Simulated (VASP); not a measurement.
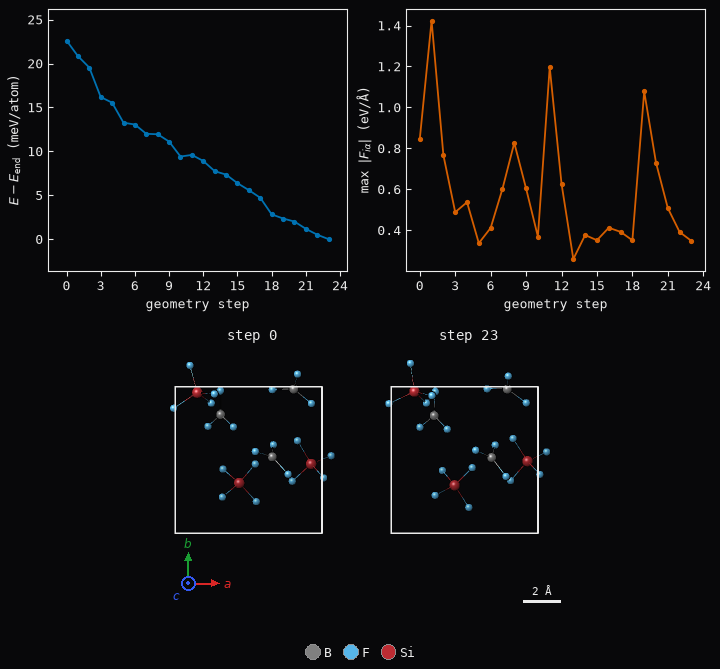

First and last geometry of a relaxation of an amorphous cell of composition SiBF$_{7}$, with the history of the run. A ball-and-stick model of the cell of the calculation, seen along the c axis.

The run lets the atoms move in a fixed cell.

Theory: Kohn-Sham DFT of a periodic cell, PBE, VASP PAW PBE potentials, recommended in VASP 6.6.1.

Input file:
```
PREC     = Accurate       # precision mode
ENCUT    = 520            # plane-wave cutoff, eV
EDIFF    = 1E-7           # SCF threshold, eV
ISMEAR   = -1             # smearing method
SIGMA    = 0.02           # smearing width, eV
LREAL    = Auto         
LASPH    = True           # aspherical terms in the spheres
NELM     = 100            # most SCF steps
ALGO     = Fast           # electronic algorithm
ISIF     = 2              # what is computed and relaxed
LWAVE    = False          # write WAVECAR
LCHARG   = False          # write CHGCAR
GGA      = PE             # functional
IBRION   = 2              # ionic algorithm
NSW      = 35             # ionic steps
EDIFFG   = -0.3           # ionic threshold
```

Launched with:
```bash
cat potpaw_PBE.64/B/POTCAR potpaw_PBE.64/F/POTCAR potpaw_PBE.64/Si/POTCAR > POTCAR
mpirun -np 1 vasp_gam > vasp.out
```

Q: What do the curves and the structures tell?

A: The run was cut off at its time limit before the relaxation converged, so the last structure is only a point on the way. The largest move is that of an F atom, 0.39 Å along [−2 −3 1]. By element the largest moves are F 0.39 Å, B 0.19 Å, Si 0.16 Å. The cell doesn't change. Among the contacts that change: B–F 1.322 → 1.335 Å, F–Si 1.581 → 1.589 Å. Among the angles between lasting bonds that change: F–Si–F 109.5° → 112.5°, F–B–F 120.0° → 117.5°, F–Si–F 109.5° → 107.1°. After 23 geometry steps the energy has fallen by 22.6 meV per atom. Largest force component: 0.85 eV/Å at the start, 0.35 eV/Å at the end.

Limits of the set-up: the periodic images lie only 8.1 Å apart, so the values are limited by the cell's size.

The PBE relaxation behind this (27 atoms in its input) was stopped at its time limit after 33 min of wall time on one MPI rank of Intel Xeon Platinum 8488C (Sapphire Rapids). The host was shared, so the time is rough.
